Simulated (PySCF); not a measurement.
CO$_{2}$···NH$_{3}$···NH$_{3}$···NH$_{3}$ (SMILES O=C=O.N.N.N)

The calculation's input:

```
{"job": {"kind": "inter", "xc": "wB97M-D3(BJ)", "basis": "def2-SVPD", "pairs": true}, "charge": 0, "multiplicity": 1, "parts": [{"atoms": "0-2", "charge": 0, "multiplicity": 1}, {"atoms": "3-6", "charge": 0, "multiplicity": 1}, {"atoms": "7-10", "charge": 0, "multiplicity": 1}, {"atoms": "11-14", "charge": 0, "multiplicity": 1}]}
O     -0.650399    -0.979700    -0.062619
C      0.232753    -0.352303     0.351626
O      1.090028     0.284196     0.804512
N      0.522479     1.258735    -2.745246
H     -0.479473     1.120585    -2.832201
H      0.906666     0.455850    -2.240218
H      0.668150     2.087199    -2.176232
N      2.645118    -0.066968    -4.593189
H      2.343942    -0.434726    -5.490786
H      1.925972     0.583893    -4.263238
H      3.492116     0.468256    -4.759940
N      2.037668    -1.347390    -1.833462
H      2.390157    -1.118219    -2.770721
H      2.843048    -1.426763    -1.219199
H      1.610415    -2.267354    -1.886929
```

Launched as:

```sh
OMP_NUM_THREADS=1 python cluster_run.py task.json out
```

Geometry: PBE0-D3(BJ)/def2-SVPD.

Computed with wB97M-D3(BJ)/def2-SVPD, SCF density, gas phase in PySCF 2.14.0.

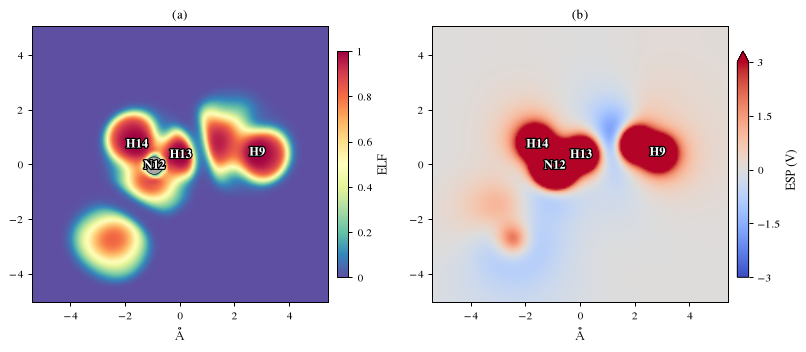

Figure 1. (a) ELF; (b) molecular electrostatic potential on the plane of atoms H13, N12 and H14. Grey discs cover the atomic cores in the ELF map.

Q: What does the map show?

A:
- The section cuts through H and N sites.
- N–H (1.03 Å): the ELF climbs to about 1 towards the hydrogen, as it does in any bond to H; a covalent bond by its length.
- The ELF also peaks beside O1 and N8, away from the bonds: lone-pair regions.
- Outside the dense part of the complex the potential is most negative (−1.7 V) near N8, which lies off the plane.

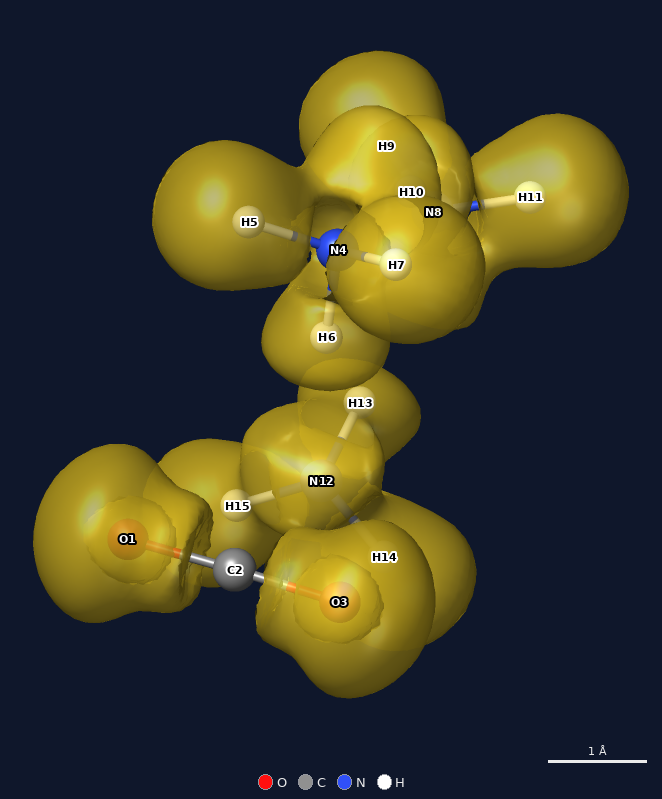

Figure 2. Isosurface of the ELF at 0.75 (yellow), seen at an oblique angle. Core shells and regions of very low density are left out.

Q: Identify the bonds, lone pairs and shells in this picture.

A: The ELF exceeds this value in two regions on O in which the atom's valence shell and bonds are merged and three joined regions spread over several atoms (H, N), in which their bonds and any lone pairs are merged.


N8···H13 (2.12 Å): the ELF dips to about 0.10 between them (by its geometry a hydrogen bond between the two molecules, with no shared pair). C–O (1.16 Å): the ELF peaks at about 0.85 between the atoms: a short, multiple covalent bond.

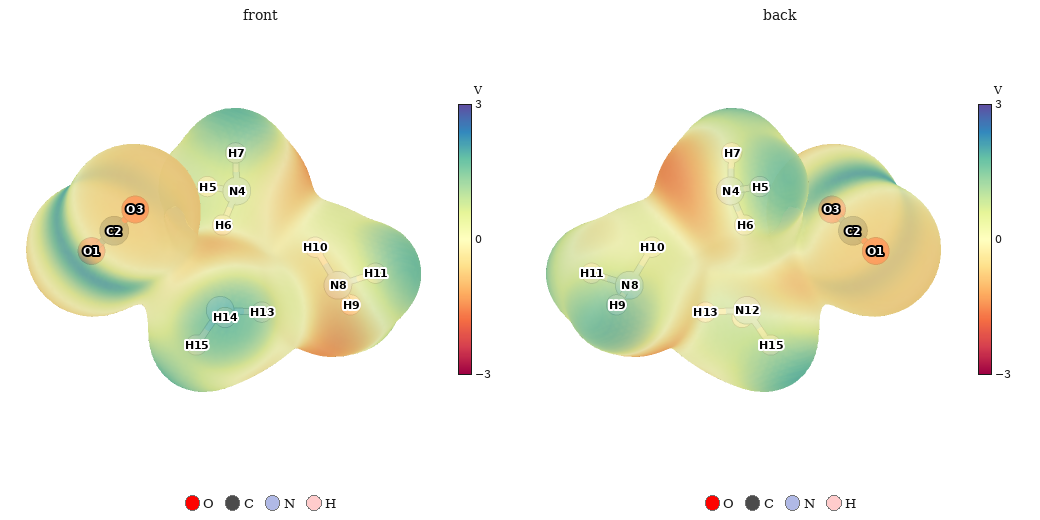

Figure 3. The electrostatic potential painted on the density surface at 0.004 e/bohr³, seen from the front and from behind; red is negative and blue positive.

Q: Describe the electrostatic potential map.

A: The most negative region (about −1.4 V) lies over N4, the most positive (about +2.0 V) over C2. N4 is a likely acceptor of a hydrogen bond.

Q: What dipole moment does the calculation give?

A: Its dipole moment is 0.79 D.

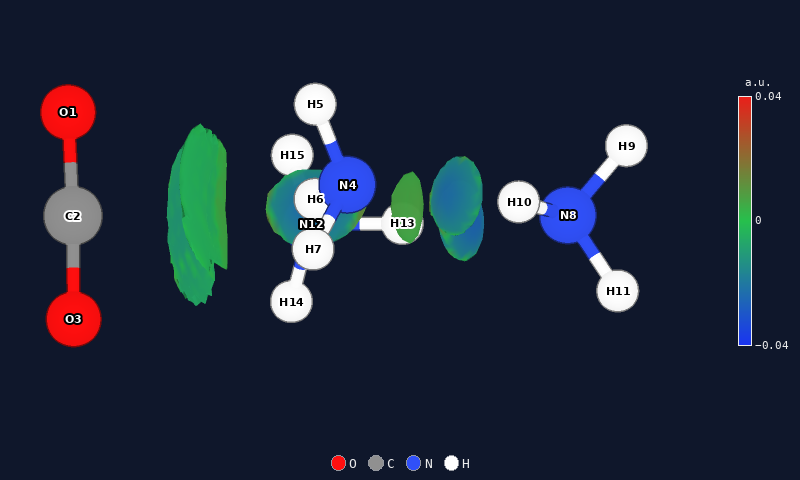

Figure 4. Non-covalent interaction (NCI) plot: the surface where the reduced density gradient is 0.6, for densities under 0.05 a.u., coloured by sign(λ₂)ρ; seen from one side.

Q: Which non-covalent interactions does the plot reveal?

A:
- H6···N12 (2.2 Å): a hydrogen bond (blue, attractive)
- H10···N4 (2.2 Å): a hydrogen bond (blue, attractive)
- H13···N8 (2.1 Å): a hydrogen bond (blue, attractive)
- Between C2 on one side and N12 on the other: a weakly attractive contact (blue-green)
- Between H6 and N4 on one side and H10 and N8 on the other: a weak contact (green)

Time and hardware: the PySCF run behind this (15 atoms in its input) took 3.3 min of wall time on one thread of Arm Neoverse V1, with a peak memory of 0.82 GiB. The host was shared with other jobs, which can slow a run.
